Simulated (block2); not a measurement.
# BH2F− (SMILES [BH2-]F), step by step

Aim: a series of 12 runs (DMRG/STO-3G) of BFH2. The setting varied is the bond dimension. Input form: a Python script.

Program for the calculation: block2 0.5.4.

2 further runs of the same task are left out: 2 set aside as unsound or not needed.

### Step 1. The structure to begin with

BH2F−: 4 atoms, total charge -1, spin state doublet. SMILES: `[BH2-]F`. The shape is that of a GFN2-xTB optimisation.

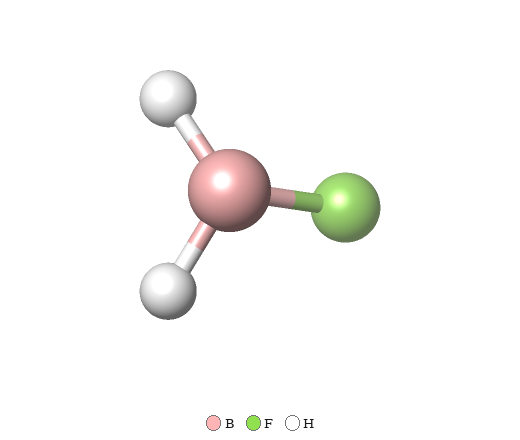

Viewed from a chosen angle; boron pink, fluorine green, hydrogen white.

### Step 2. A single-point energy at DMRG/STO-3G (start occupation bias 0.2) (run 2)

The input, block2_dmrg.py:

```python
import numpy as np
from pyscf import gto, scf
from pyblock2._pyscf.ao2mo import integrals as itg
from pyblock2.driver.core import DMRGDriver, SymmetryTypes

geom = [
    ("B", (-0.086340, 0.304430, 0.102380)),
    ("F", (1.031910, -0.468820, 0.732960)),
    ("H", (-1.140340, -0.333670, 0.256190)),
    ("H", (0.194760, 0.498060, -1.091520)),
]
mol = gto.M(
    atom=geom,
    basis="sto-3g",
    charge=-1,
    spin=1,
    verbose=3,
    max_memory=2000,
)
print("nao                            = %d" % (mol.nao))
mf = scf.ROHF(mol)
mf.conv_tol = 1e-10
mf.max_cycle = 200
mf.kernel()
if not mf.converged:
    mf = mf.newton().run(mf.mo_coeff, mf.mo_occ)
print("SCF energy                     = %.10f" % (mf.e_tot))
ncas, n_elec, spin, ecore, h1e, g2e, orb_sym = itg.get_rhf_integrals(mf, ncore=2, ncas=10, pg_symm=False, g2e_symm=1)
dmrg = DMRGDriver(scratch="./tmp", symm_type=SymmetryTypes.SU2, stack_mem=1500 << 20, n_threads=1)
idx = dmrg.orbital_reordering(h1e, g2e, method="fiedler")
print("orbital order:", idx.tolist())
h1e = h1e[np.ix_(idx, idx)]
g2e = g2e[np.ix_(idx, idx, idx, idx)]
orb_sym = np.array(orb_sym)[idx]
dmrg.initialize_system(n_sites=ncas, n_elec=n_elec, spin=spin, orb_sym=orb_sym)
mpo = dmrg.get_qc_mpo(h1e=h1e, g2e=g2e, ecore=ecore, iprint=1)
occs = np.array([1.8] * 6 + [1.0] * 1 + [0.2] * 3)[idx]
psi = dmrg.get_random_mps(tag="GS", bond_dim=5, nroots=1, occs=occs)
bond_dims = [5] * 3 + [10] * 4
noises = [0.0001] * 3 + [1e-05] * 4 + [0]
thrds = [1e-07] * 7
e = dmrg.dmrg(mpo, psi, n_sweeps=13, tol=1e-06, bond_dims=bond_dims, noises=noises, thrds=thrds, iprint=1)
ms, dws, es = dmrg.get_dmrg_results()
print("discarded weight               = %.3e" % (dws[-1]))
print("E(final)                       = %.10f" % (e))
dm1 = dmrg.get_1pdm(psi)
print("occupation numbers             =", np.round(np.linalg.eigvalsh(dm1)[::-1], 5).tolist())
c_act = mf.mo_coeff[:, 2:12][:, idx]
dm_ao = c_act @ dm1 @ c_act.T + 2 * mf.mo_coeff[:, :2] @ mf.mo_coeff[:, :2].T
print("dipole moment (debye)          =", np.round(scf.hf.dip_moment(mol, dm_ao, verbose=0), 4).tolist())
print(f"largest bipartite entropy      = {max(dmrg.get_bipartite_entanglement(psi)):.4f}")
csf, coef = dmrg.get_csf_coefficients(psi, cutoff=0.08, iprint=1)
print(f"c0^2                           = {np.max(np.abs(coef)) ** 2:.4f}")
```

Command:

```sh
$ python block2_dmrg.py
```

The log of the run:

```text
nao                            = 12
converged SCF energy = -123.365021742954
SCF energy                     = -123.3650217430
orbital order: [6, 8, 9, 7, 1, 3, 4, 5, 2, 0]
integral symmetrize error =  0.0
integral cutoff error =  0.0
mpo terms =       6109

[... 43 lines left out ...]
Sweep =    9 | Direction = backward | Bond dimension =   10 | Noise =  0.00e+00 | Dav threshold =  1.00e-07
Time elapsed =      0.442 | E =    -123.4203215077 | DE = -3.14e-03 | DW = 6.78279e-04

Sweep =   10 | Direction =  forward | Bond dimension =   10 | Noise =  0.00e+00 | Dav threshold =  1.00e-07
Time elapsed =      0.493 | E =    -123.4208941796 | DE = -5.73e-04 | DW = 6.81827e-04

Sweep =   11 | Direction = backward | Bond dimension =   10 | Noise =  0.00e+00 | Dav threshold =  1.00e-07
Time elapsed =      0.540 | E =    -123.4209348919 | DE = -4.07e-05 | DW = 6.81830e-04

Sweep =   12 | Direction =  forward | Bond dimension =   10 | Noise =  0.00e+00 | Dav threshold =  1.00e-07
Time elapsed =      0.591 | E =    -123.4209534440 | DE = -1.86e-05 | DW = 6.81713e-04

ATTENTION: DMRG is not converged to desired tolerance of 1.00000e-06
discarded weight               = 6.817e-04
E(final)                       = -123.4209534440
occupation numbers             = [1.99978, 1.99965, 1.9961, 1.98499, 1.98003, 1.97561, 1.00303, 0.02627, 0.01844, 0.01609]
dipole moment (debye)          = [-0.3365, -0.2525, -0.4886]
largest bipartite entropy      = 0.2201
mps center changed (temporarily)
DTRIE T =      0.001
Number of CSF =          1 (cutoff =      0.08)
Sum of weights of included CSF =    0.964134668279599

CSF          0 -000222222  =    0.981903594188146
c0^2                           = 0.9641
```

Run time: 1.4 s. Hardware: 1 thread of Arm Neoverse V2, shared host; peak memory 0.22 GiB.

The run stopped without converging.

### Step 3. The energy at DMRG/STO-3G (start occupation bias 0.2) (run 4)

The input, run_dmrg.py:

```python
import numpy as np
from pyscf import gto, scf
from pyblock2._pyscf.ao2mo import integrals as itg
from pyblock2.driver.core import DMRGDriver, SymmetryTypes

mol = gto.M(atom=[
    ("B", (-0.086340, 0.304430, 0.102380)),
    ("F", (1.031910, -0.468820, 0.732960)),
    ("H", (-1.140340, -0.333670, 0.256190)),
    ("H", (0.194760, 0.498060, -1.091520)),
], basis="sto-3g", charge=-1, spin=1, verbose=3)
print("nao                           : %d" % (mol.nao))
mf = scf.ROHF(mol)
mf.conv_tol = 1e-10
mf.max_cycle = 200
mf.kernel()
if not mf.converged:
    mf = mf.newton().run(mf.mo_coeff, mf.mo_occ)
print(f"reference energy              : {mf.e_tot:.10f}")
ncas, n_elec, spin, ecore, h1e, g2e, orb_sym = itg.get_rhf_integrals(mf, ncore=2, ncas=10, pg_symm=False, g2e_symm=1)
driver = DMRGDriver(scratch="./tmp", symm_type=SymmetryTypes.SU2, stack_mem=1500 << 20, n_threads=1)
# orbital ordering
idx = driver.orbital_reordering(h1e, g2e, method="fiedler")
print("orbital order:", idx.tolist())
h1e = h1e[np.ix_(idx, idx)]
g2e = g2e[np.ix_(idx, idx, idx, idx)]
orb_sym = np.array(orb_sym)[idx]
driver.initialize_system(n_sites=ncas, n_elec=n_elec, spin=spin, orb_sym=orb_sym)
mpo = driver.get_qc_mpo(h1e=h1e, g2e=g2e, ecore=ecore, iprint=0)
occs = np.array([1.8] * 6 + [1.0] * 1 + [0.2] * 3)[idx]
ket = driver.get_random_mps(tag="GS", bond_dim=17, nroots=1, occs=occs)
bond_dims = [17] * 3 + [35] * 4
noises = [0.0001] * 3 + [1e-05] * 4 + [0]
thrds = [1e-07] * 7
e = driver.dmrg(mpo, ket, n_sweeps=13, tol=1e-06, bond_dims=bond_dims, noises=noises, thrds=thrds, iprint=1)
ms, dws, es = driver.get_dmrg_results()
print("max discarded weight          : %.3e" % (dws[-1]))
print(f"final energy                  : {e:.10f}")
dm1 = driver.get_1pdm(ket)
print("occupation numbers            :", np.round(np.linalg.eigvalsh(dm1)[::-1], 5).tolist())
c_act = mf.mo_coeff[:, 2:12][:, idx]
dm_ao = c_act @ dm1 @ c_act.T + 2 * mf.mo_coeff[:, :2] @ mf.mo_coeff[:, :2].T
print("dipole moment (debye)         :", np.round(scf.hf.dip_moment(mol, dm_ao, verbose=0), 4).tolist())
print("max block entropy             : %.4f" % (max(driver.get_bipartite_entanglement(ket))))
csf, coef = driver.get_csf_coefficients(ket, cutoff=0.1, iprint=1)
print(f"leading coefficient squared   : {np.max(np.abs(coef)) ** 2:.4f}")
```

Command:

```sh
$ python run_dmrg.py
```

The log of the run:

```text
nao                           : 12
converged SCF energy = -123.365021742954
reference energy              : -123.3650217430
orbital order: [6, 8, 9, 7, 1, 3, 4, 5, 2, 0]

Sweep =    0 | Direction =  forward | Bond dimension =   17 | Noise =  1.00e-04 | Dav threshold =  1.00e-07
Time elapsed =      0.061 | E =    -123.3935326265 | DW = 1.80265e-05

Sweep =    1 | Direction = backward | Bond dimension =   17 | Noise =  1.00e-04 | Dav threshold =  1.00e-07
Time elapsed =      0.127 | E =    -123.4075182494 | DE = -1.40e-02 | DW = 1.45535e-04

Sweep =    2 | Direction =  forward | Bond dimension =   17 | Noise =  1.00e-04 | Dav threshold =  1.00e-07
Time elapsed =      0.198 | E =    -123.4250255220 | DE = -1.75e-02 | DW = 3.14277e-04

Sweep =    3 | Direction = backward | Bond dimension =   35 | Noise =  1.00e-05 | Dav threshold =  1.00e-07
Time elapsed =      0.279 | E =    -123.4272187865 | DE = -2.19e-03 | DW = 7.18540e-06

Sweep =    4 | Direction =  forward | Bond dimension =   35 | Noise =  1.00e-05 | Dav threshold =  1.00e-07
Time elapsed =      0.413 | E =    -123.4285809398 | DE = -1.36e-03 | DW = 3.43342e-05

Sweep =    5 | Direction = backward | Bond dimension =   35 | Noise =  1.00e-05 | Dav threshold =  1.00e-07
Time elapsed =      0.559 | E =    -123.4290125854 | DE = -4.32e-04 | DW = 7.05124e-05

Sweep =    6 | Direction =  forward | Bond dimension =   35 | Noise =  1.00e-05 | Dav threshold =  1.00e-07
Time elapsed =      0.715 | E =    -123.4290300870 | DE = -1.75e-05 | DW = 7.24068e-05

Sweep =    7 | Direction = backward | Bond dimension =   35 | Noise =  0.00e+00 | Dav threshold =  1.00e-07
Time elapsed =      0.857 | E =    -123.4290529359 | DE = -2.28e-05 | DW = 7.18303e-05

Sweep =    8 | Direction =  forward | Bond dimension =   35 | Noise =  0.00e+00 | Dav threshold =  1.00e-07
Time elapsed =      1.006 | E =    -123.4290522010 | DE = 7.35e-07 | DW = 7.16115e-05

max discarded weight          : 7.161e-05
final energy                  : -123.4290522010
occupation numbers            : [1.9997, 1.99783, 1.99453, 1.98248, 1.9773, 1.97021, 1.00423, 0.03068, 0.02211, 0.02093]
dipole moment (debye)         : [-0.2822, -0.2846, -0.4552]
max block entropy             : 0.2759
mps center changed (temporarily)
DTRIE T =      0.001
Number of CSF =          1 (cutoff =       0.1)
Sum of weights of included CSF =    0.956825970160943

CSF          0 -000222222  =    0.978174815746625
leading coefficient squared   : 0.9568
```

Wall time 1.9 s (1 thread of Arm Neoverse V2, shared host); peak memory 0.23 GiB.

Runs 5 to 11 aren't shown in full; the table further down has their settings and results.

### Step 4. The distorted shape: the energy at DMRG/STO-3G (start occupation bias 0.2) (run 12)

The input, mol.xyz:

```xyz
4
BFH2
B      0.071742     0.400134     0.079311
F      1.189992    -0.373116     0.709891
H     -1.140340    -0.333670     0.256190
H      0.352842     0.593764    -1.114589
```

The input, job.py:

```python
import numpy as np
from pyscf import gto, scf
from pyblock2._pyscf.ao2mo import integrals as itg
from pyblock2.driver.core import DMRGDriver, SymmetryTypes

geom = "mol.xyz"
mol = gto.M(
    atom=geom,
    basis="sto-3g",
    charge=-1,
    spin=1,
    verbose=4,
)
print("basis functions = %d" % (mol.nao))
mf = scf.ROHF(mol)
mf.conv_tol = 1e-10
mf.max_cycle = 200
mf.kernel()
if not mf.converged:
    mf = mf.newton().run(mf.mo_coeff, mf.mo_occ)
print("E(HF) = %.10f" % (mf.e_tot))
ncas, n_elec, spin, ecore, h1e, g2e, orb_sym = itg.get_rhf_integrals(mf, ncore=2, ncas=10, pg_symm=False, g2e_symm=1)
driver = DMRGDriver(scratch="./tmp", symm_type=SymmetryTypes.SU2, stack_mem=1500 << 20, n_threads=1)
# order the orbitals along the chain
idx = driver.orbital_reordering(h1e, g2e, method="fiedler")
print("orbital order:", idx.tolist())
h1e = h1e[np.ix_(idx, idx)]
g2e = g2e[np.ix_(idx, idx, idx, idx)]
orb_sym = np.array(orb_sym)[idx]
driver.initialize_system(n_sites=ncas, n_elec=n_elec, spin=spin, orb_sym=orb_sym)
mpo = driver.get_qc_mpo(h1e=h1e, g2e=g2e, ecore=ecore, iprint=0)
occs = np.array([1.8] * 6 + [1.0] * 1 + [0.2] * 3)[idx]
ket = driver.get_random_mps(tag="GS", bond_dim=25, nroots=1, occs=occs)
bond_dims = [25] * 3 + [50] * 4
noises = [0.0001] * 3 + [1e-05] * 4 + [0]
thrds = [1e-07] * 7
e = driver.dmrg(mpo, ket, n_sweeps=13, tol=1e-06, bond_dims=bond_dims, noises=noises, thrds=thrds, iprint=1)
ms, dws, es = driver.get_dmrg_results()
print("max discarded weight = %.3e" % (dws[-1]))
print("final energy = %.10f" % (e))
```

Command:

```sh
$ python job.py
```

The log of the run:

```text
[INPUT] verbose = 4
[INPUT] num. atoms = 4
[INPUT] num. electrons = 17
[INPUT] charge = -1
[INPUT] spin (= nelec alpha-beta = 2S) = 1
[INPUT] symmetry False subgroup None
[INPUT] Mole.unit = angstrom
[INPUT] Symbol           X                Y                Z      unit          X                Y                Z       unit  Magmom
[INPUT]  1 B      0.071742000000   0.400134000000   0.079311000000 AA    0.135572731629   0.756143673127   0.149876068665 Bohr   0.0
[INPUT]  2 F      1.189992000000  -0.373116000000   0.709891000000 AA    2.248758970423  -0.705087052693   1.341499568294 Bohr   0.0
[INPUT]  3 H     -1.140340000000  -0.333670000000   0.256190000000 AA   -2.154930288887  -0.630544915984   0.484128935852 Bohr   0.0
[INPUT]  4 H      0.352842000000   0.593764000000  -1.114589000000 AA    0.666774745244   1.122051342626  -2.106267951453 Bohr   0.0

nuclear repulsion = 24.2538441953736
number of shells = 8
number of NR pGTOs = 36
number of NR cGTOs = 12
basis = sto-3g
ecp = {}
CPU time:         0.35
basis functions = 12

[... 37 lines left out ...]
converged SCF energy = -123.344403519379
[... 9 lines left out ...]
Sweep =    2 | Direction =  forward | Bond dimension =   25 | Noise =  1.00e-04 | Dav threshold =  1.00e-07
Time elapsed =      0.310 | E =    -123.4127299620 | DE = -9.30e-03 | DW = 1.62739e-04

Sweep =    3 | Direction = backward | Bond dimension =   50 | Noise =  1.00e-05 | Dav threshold =  1.00e-07
Time elapsed =      0.471 | E =    -123.4136991819 | DE = -9.69e-04 | DW = 5.81793e-06

Sweep =    4 | Direction =  forward | Bond dimension =   50 | Noise =  1.00e-05 | Dav threshold =  1.00e-07
Time elapsed =      0.724 | E =    -123.4142705586 | DE = -5.71e-04 | DW = 4.55882e-05

Sweep =    5 | Direction = backward | Bond dimension =   50 | Noise =  1.00e-05 | Dav threshold =  1.00e-07
Time elapsed =      0.971 | E =    -123.4144493299 | DE = -1.79e-04 | DW = 5.48040e-05

Sweep =    6 | Direction =  forward | Bond dimension =   50 | Noise =  1.00e-05 | Dav threshold =  1.00e-07
Time elapsed =      1.223 | E =    -123.4144598666 | DE = -1.05e-05 | DW = 5.77879e-05

Sweep =    7 | Direction = backward | Bond dimension =   50 | Noise =  0.00e+00 | Dav threshold =  1.00e-07
Time elapsed =      1.454 | E =    -123.4144651390 | DE = -5.27e-06 | DW = 5.67371e-05

Sweep =    8 | Direction =  forward | Bond dimension =   50 | Noise =  0.00e+00 | Dav threshold =  1.00e-07
Time elapsed =      1.694 | E =    -123.4144651623 | DE = -2.33e-08 | DW = 5.67415e-05

max discarded weight = 5.674e-05
final energy = -123.4144651623
```

Run time: 2.5 s. Hardware: 1 thread of Arm Neoverse V2, shared host; peak memory 0.23 GiB.

Run 13 isn't shown in full; the table further down has it.

### Step 5. The distorted shape: a single-point energy at DMRG/STO-3G (start occupation bias 0.2) (run 14)

mol.xyz is that of step 4.

The input, dmrg.py:

```python
import numpy as np
from pyscf import gto, scf
from pyblock2._pyscf.ao2mo import integrals as itg
from pyblock2.driver.core import DMRGDriver, SymmetryTypes

mol = gto.M(atom="mol.xyz", basis="sto-3g", charge=-1, spin=1, verbose=3, max_memory=2000)
print("nao                      = %d" % (mol.nao))
mf = scf.ROHF(mol)
mf.conv_tol = 1e-10
mf.max_cycle = 200
mf.kernel()
if not mf.converged:
    mf = mf.newton().run(mf.mo_coeff, mf.mo_occ)
print("SCF energy               = %.10f" % (mf.e_tot))
ncas, n_elec, spin, ecore, h1e, g2e, orb_sym = itg.get_rhf_integrals(mf, ncore=2, ncas=10, pg_symm=False, g2e_symm=1)
dmrg = DMRGDriver(scratch="./tmp", symm_type=SymmetryTypes.SU2, stack_mem=1500 << 20, n_threads=1)
# order the orbitals along the chain
idx = dmrg.orbital_reordering(h1e, g2e, method="fiedler")
print("orbital order:", idx.tolist())
h1e = h1e[np.ix_(idx, idx)]
g2e = g2e[np.ix_(idx, idx, idx, idx)]
orb_sym = np.array(orb_sym)[idx]
dmrg.initialize_system(n_sites=ncas, n_elec=n_elec, spin=spin, orb_sym=orb_sym)
mpo = dmrg.get_qc_mpo(h1e=h1e, g2e=g2e, ecore=ecore, iprint=0)
occs = np.array([1.8] * 6 + [1.0] * 1 + [0.2] * 3)[idx]
psi = dmrg.get_random_mps(tag="GS", bond_dim=50, nroots=1, occs=occs)
bond_dims = [50] * 3 + [100] * 4
noises = [0.0001] * 3 + [1e-05] * 4 + [0]
thrds = [1e-07] * 7
e = dmrg.dmrg(mpo, psi, n_sweeps=13, tol=1e-06, bond_dims=bond_dims, noises=noises, thrds=thrds, iprint=1)
ms, dws, es = dmrg.get_dmrg_results()
print("max discarded weight     = %.3e" % (dws[-1]))
print(f"total energy             = {e:.10f}")
```

Command:

```sh
$ python dmrg.py
```

The log of the run:

```text
nao                      = 12
converged SCF energy = -123.344403519379
SCF energy               = -123.3444035194
orbital order: [6, 9, 7, 8, 1, 3, 4, 5, 2, 0]

Sweep =    0 | Direction =  forward | Bond dimension =   50 | Noise =  1.00e-04 | Dav threshold =  1.00e-07
Time elapsed =      0.147 | E =    -123.4093652675 | DW = 1.62338e-07

Sweep =    1 | Direction = backward | Bond dimension =   50 | Noise =  1.00e-04 | Dav threshold =  1.00e-07
Time elapsed =      0.378 | E =    -123.4136691443 | DE = -4.30e-03 | DW = 1.26929e-05

Sweep =    2 | Direction =  forward | Bond dimension =   50 | Noise =  1.00e-04 | Dav threshold =  1.00e-07
Time elapsed =      0.640 | E =    -123.4142399808 | DE = -5.71e-04 | DW = 5.77950e-05

Sweep =    3 | Direction = backward | Bond dimension =  100 | Noise =  1.00e-05 | Dav threshold =  1.00e-07
Time elapsed =      1.026 | E =    -123.4145127006 | DE = -2.73e-04 | DW = 2.62762e-06

Sweep =    4 | Direction =  forward | Bond dimension =  100 | Noise =  1.00e-05 | Dav threshold =  1.00e-07
Time elapsed =      1.552 | E =    -123.4145363445 | DE = -2.36e-05 | DW = 4.45607e-06

Sweep =    5 | Direction = backward | Bond dimension =  100 | Noise =  1.00e-05 | Dav threshold =  1.00e-07
Time elapsed =      2.080 | E =    -123.4145550615 | DE = -1.87e-05 | DW = 4.33661e-06

Sweep =    6 | Direction =  forward | Bond dimension =  100 | Noise =  1.00e-05 | Dav threshold =  1.00e-07
Time elapsed =      2.617 | E =    -123.4145550645 | DE = -3.04e-09 | DW = 5.00466e-06

Sweep =    7 | Direction = backward | Bond dimension =  100 | Noise =  0.00e+00 | Dav threshold =  1.00e-07
Time elapsed =      3.091 | E =    -123.4145552622 | DE = -1.98e-07 | DW = 4.29713e-06

max discarded weight     = 4.297e-06
total energy             = -123.4145552622
```

Wall time 4.2 s (1 thread of Arm Neoverse V2, shared host); peak memory 0.25 GiB.

### Step 6. All runs side by side

| run | bond dimension | bond dims | partner | energy (Eh) | wall time |
| --- | --- | --- | --- | --- | --- |
| 2 | 10 | (5, 10) | base | not converged | 1.4 s |
| 4 | 35 | (17, 35) | base | -123.429052 | 1.9 s |
| 5 | 50 | (25, 50) | base | -123.429411 | 2.5 s |
| 6 | 75 | (37, 75) | base | -123.429469 | 3.6 s |
| 7 | 100 | (50, 100) | base | -123.429480 | 3.9 s |
| 8 | 5 | (4, 5) | B1–H3 1.43 Å | not converged | 1.7 s |
| 9 | 10 | (5, 10) | B1–H3 1.43 Å | -123.404065 | 1.3 s |
| 10 | 20 | (10, 20) | B1–H3 1.43 Å | not converged | 1.8 s |
| 11 | 35 | (17, 35) | B1–H3 1.43 Å | -123.414010 | 2.2 s |
| 12 | 50 | (25, 50) | B1–H3 1.43 Å | -123.414465 | 2.5 s |
| 13 | 75 | (37, 75) | B1–H3 1.43 Å | -123.414541 | 3.3 s |
| 14 | 100 | (50, 100) | B1–H3 1.43 Å | -123.414555 | 4.2 s |

Convergence of the total energy of doublet BH2F− with the bond dimension, against the last point:

| bond dimension | from the last (mEh) | wall time |
| --- | --- | --- |
| 35 | +0.428 | 1.9 s |
| 50 | +0.069 | 2.5 s |
| 75 | +0.011 | 3.6 s |
| 100 | +0.000 | 3.9 s |

Convergence of the energy change with the B1–H3 bond stretched from 1.242 to 1.428 Å of doublet BH2F− with the bond dimension, against the last point:

| bond dimension | from the last (eV) | wall time |
| --- | --- | --- |
| 35 | +0.0032 | 4 s |
| 50 | +0.0006 | 5 s |
| 75 | +0.0001 | 6.9 s |
| 100 | +0.0000 | 8.1 s |

### Step 7. Outcome

```
                                                                                     quantity          value
                                                        distorted shape, run 14: total energy  -123.41456 Eh
 energy change with the B1–H3 bond stretched from 1.242 to 1.428 Å (run 4, bond dimension 35)       0.409 eV
 energy change with the B1–H3 bond stretched from 1.242 to 1.428 Å (run 5, bond dimension 50)       0.407 eV
 energy change with the B1–H3 bond stretched from 1.242 to 1.428 Å (run 6, bond dimension 75)       0.406 eV
energy change with the B1–H3 bond stretched from 1.242 to 1.428 Å (run 7, bond dimension 100)       0.406 eV
```

For the total energy of doublet BH2F− to stay within 0.1 mEh of the last point, 50 is the first point of the series from which all later ones do (2.5 s against 3.9 s). For the energy change with the B1–H3 bond stretched from 1.242 to 1.428 Å of doublet BH2F− to stay within 0.001 eV of the last point, 50 is the first point of the series from which all later ones do (5 s against 8.1 s). In runs 4, 5, 6, 7, 9, 11, 12, 13 and more the basis is minimal, so the values are rough. All runs together took 30 s, the longest 4.2 s. 3 of the 12 runs did not end normally.
